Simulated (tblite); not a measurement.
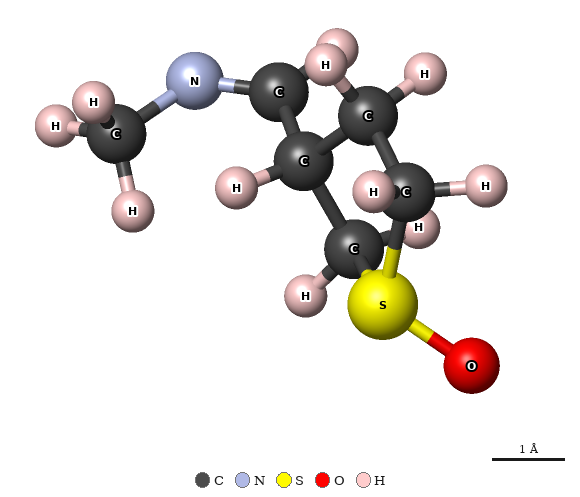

This is the input geometry for a relaxation of C₆H₁₁NOS. The picture is a ball-and-stick view, seen from a free direction.

Theory: tblite 0.8.0, GFN2-xTB geometry optimisation, gas phase.

```xyz
20

C     2.8306    0.3011   -0.4366
N     2.4059   -0.8211    0.3378
C     1.1801   -1.0073    0.5851
C     0.0879   -0.1108    0.0916
C    -0.9000    0.2266    1.1879
C    -2.0985    0.8919    0.5830
S    -1.9795    0.5430   -1.2016
O    -3.2638   -0.0325   -1.7425
C    -0.6828   -0.7371   -1.0487
H     2.8164    1.2316    0.1921
H     3.8782    0.1012   -0.7290
H     2.2432    0.4053   -1.3629
H     0.8927   -1.8712    1.1902
H     0.5413    0.8066   -0.3283
H    -0.4439    0.9469    1.9041
H    -1.1516   -0.6854    1.7642
H    -3.0129    0.3351    0.9226
H    -2.1616    1.9702    0.7887
H    -0.0907   -0.7885   -1.9759
H    -1.0963   -1.6950   -0.7248
```

> Predict the outcome.

The atom that moves furthest after the best rigid fit is O8 (1.17 Å). By element the largest moves are O 1.17 Å, H 0.60 Å, S 0.52 Å, C 0.25 Å, N 0.06 Å. Among the contacts that change: S7–O8 1.508 → 1.462 Å, S7–C9 1.829 → 1.870 Å, C6–S7 1.822 → 1.861 Å, C1–H10 1.123 → 1.093 Å. Among the angles between lasting bonds that change: C4–C9–S7 97.7° → 108.5°, S7–C9–H20 111.7° → 105.1°, O8–S7–C9 111.5° → 105.5°. Among other motions, torsion angles change about C6–S7 by about 45°, C5–C6 by about 35°, S7–C9 by about 35°. After 100 geometry steps the energy has fallen by 54.0 kJ/mol.

The structure at the end:

```xyz
20

C     2.9910    0.1994   -0.4289
N     2.3810   -0.8716    0.3095
C     1.1501   -0.9254    0.5378
C     0.0616    0.0331    0.1213
C    -1.0249    0.1842    1.1854
C    -2.1397    0.9673    0.5223
S    -2.3790    0.2113   -1.1608
O    -3.2771   -0.9287   -0.9846
C    -0.6506   -0.5011   -1.1169
H     3.0326    1.1061    0.1796
H     4.0110   -0.1057   -0.6590
H     2.4677    0.4317   -1.3605
H     0.8107   -1.7925    1.0967
H     0.4918    1.0168   -0.0938
H    -0.6486    0.6893    2.0770
H    -1.3959   -0.8011    1.4768
H    -3.0872    0.9123    1.0517
H    -1.8642    2.0081    0.3583
H    -0.1457   -0.2421   -2.0449
H    -0.7898   -1.5808   -1.0700
```

The end point in the same view:

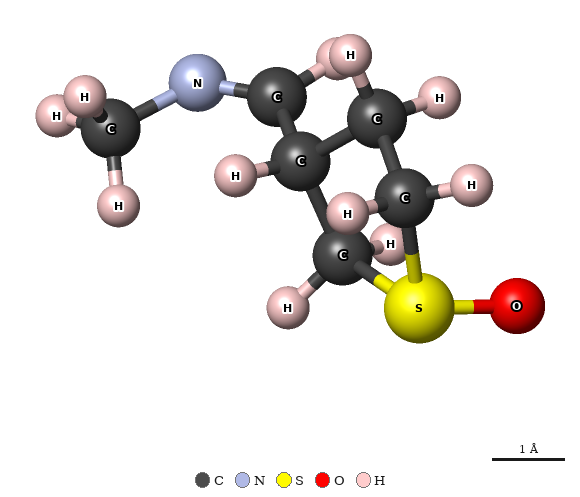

Time and hardware: the GFN2-xTB geometry optimisation behind this (20 atoms in its input) needed 0.94 s on one thread of Arm Neoverse V1, with a peak memory of 0.18 GiB. The host was shared with other jobs, which can slow a run.
